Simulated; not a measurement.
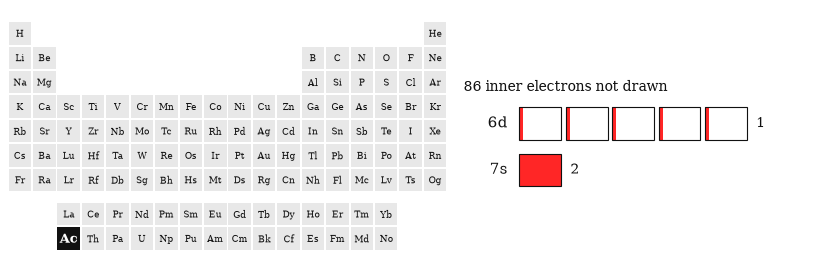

Figure 1. Left, the place of actinium in the periodic table; right, the outer shells as the input fills them: a box for each of the 2l + 1 orbitals, shaded by the share of the shell that is filled, with the electron count at the right.

Ac: atomic calculation

System: the neutral actinium atom in the configuration [Rn] 6d1 7s2 (6d3/2: 1).
Method: Dirac Kohn-Sham, BLYP, spin-unpolarised, spherical densities, finite nucleus (the in-house radial solver).

## The program's output
```
1s1/2   1   2.0000       -3923.56063206
2s1/2   1   2.0000        -723.61111743
2p1/2   1   2.0000        -697.59400652
2p3/2   1   4.0000        -578.14795256
3s1/2   1   2.0000        -180.38840031
3p1/2   1   2.0000        -168.44006994
3p3/2   1   4.0000        -141.16813287
3d3/2   1   4.0000        -121.78913860
3d5/2   1   6.0000        -116.16134165
4s1/2   1   2.0000         -44.78267061
4p1/2   1   2.0000         -39.43203965
4p3/2   1   4.0000         -32.44537867
4d3/2   1   4.0000         -23.79546760
4d5/2   1   6.0000         -22.50010805
4f5/2   1   6.0000         -11.16395430
4f7/2   1   8.0000         -10.83774247
5s1/2   1   2.0000          -9.58394769
5p1/2   1   2.0000          -7.56580884
5p3/2   1   4.0000          -5.99670088
5d3/2   1   4.0000          -3.04646055
5d5/2   1   6.0000          -2.81952660
6s1/2   1   2.0000          -1.46818298
6p1/2   1   2.0000          -0.90893096
6p3/2   1   4.0000          -0.66244540
6d3/2   1   1.0000          -0.08183486
6d5/2   1   0.0000          -0.06829035
7s1/2   1   2.0000          -0.13709982
Etot -25774.703139799552
Ekin 31004.66209466292
Encl -66014.82883116294
Eh 9687.059486493665
Exc -451.5958897931934
err 0.0014442879226953518
it 8
```

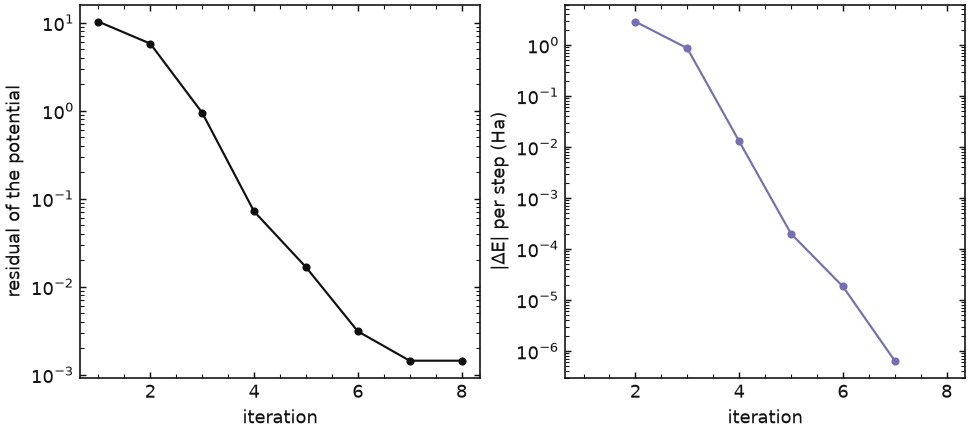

Figure 2. Convergence: residual of the potential and change of the energy from step to step (the smallest changes aren't drawn) against the iteration. The residual falls almost steadily, with no more than small rises or pauses. It goes from 10 to 0.0014 in 8 steps.

## Input file
```
Z 89
configuration [Rn] 6d1 7s2
relativity Dirac
functional b88,lyp
spin unpolarised
j_filling energy
nucleus finite rms 5.6697 fm
c 137.035999084
threshold 0.1
max_iterations 50
```

Energies in input and log are in hartree, lengths in bohr (the nuclear radius in fm).

The run was one of a batch that the task file lists, launched with:
```bash
python <driver script> task.json out
```

## Outcome

- outcome: converged
- total energy: −25774.7031 hartree
- kinetic energy: 31004.6621 hartree
- electron–nucleus energy: −66014.8288 hartree
- Hartree energy: 9687.0595 hartree
- exchange–correlation energy: −451.595890 hartree
- radius at density 0.001 e/bohr³: 5.54 bohr
- SCF iterations: 8
- hardware: 1 thread of Arm Neoverse N1, 40 GiB of memory available, shared host

## What is odd here

A numerical setting was moved from its usual value: convergence threshold tolx = 0.1. The program ran to the end, and its total energy equals that of the same run with the usual input (−25774.70314 hartree) within 10⁻⁵ hartree, so the oddity leaves no trace in it.

Of two timed runs behind this, the shorter took 0.18 s of wall time and the longer 0.25 s, on one thread of Arm Neoverse N1. The machines were shared with other jobs, which can slow a run.
